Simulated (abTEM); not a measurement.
# How MnO₂ diffracts electrons along [210]

MnO₂ (space group P3̄m1, No. 164), a = 2.894 Å and c = 5.313 Å. A parallel beam of 100 keV electrons enters along [210]; the intensities behind ever thicker crystals come from a multislice simulation (abTEM) with the atoms at rest. Each diffracted beam stands for itself alone; its equivalents by symmetry are as strong.

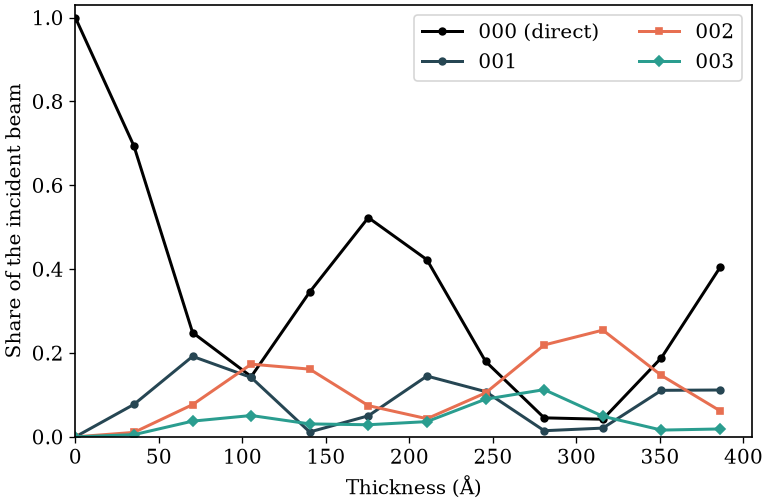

The direct beam falls to 14 % near 105 Å and is back at 52 % near 175 Å. Electrons scatter so strongly that those in the diffracted beams are scattered back again; in thick crystals intensity swings to and fro between the beams. The strongest diffracted beam, 002, reaches 25.5 % at 316 Å. The run says nothing on whether this crystal structure is the stable one.

Measured cost: 7.1 s on 1 thread of Arm Neoverse V2, shared host (abTEM, diffraction pattern, MnO2).
